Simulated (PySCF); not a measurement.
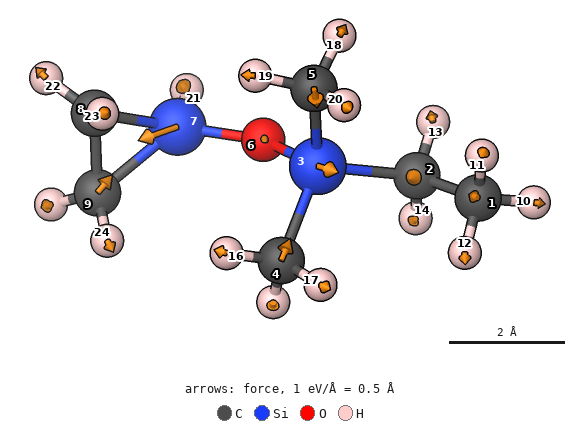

Starting geometry of C$_{6}$H$_{16}$OSi$_{2}$ with the computed forces as orange arrows. A ball-and-stick model, seen at a tilt.

The start comes from GFN2-xTB.

These are results of PBE0-D3(BJ)/def2-SVP geometry optimisation, gas phase in PySCF 2.14.0, density-fitted response routines, not measurements. 

### What follows when this structure is relaxed?

It isn't relaxed: the largest force vector, on a Si atom, is 1.73 eV/Å. The final displacements have little in common with the starting forces (cosine between the two patterns 0.11). An H atom moves most after the best rigid fit: 0.38 Å. By element the largest moves are H 0.38 Å, C 0.18 Å, O 0.11 Å, Si 0.08 Å. Some distances before and after: O–Si 1.644 → 1.679 Å, H–Si 1.444 → 1.479 Å, C–Si 1.877 → 1.843 Å, C–Si 1.904 → 1.873 Å. Bond angles that change, for instance: Si–O–Si 147.7° → 141.9°, C–Si–H 125.7° → 120.3°, C–Si–H 125.6° → 120.6°. The energy falls by 19.8 kJ/mol in 12 geometry steps. The run took roughly 4 core-minutes on a shared host.
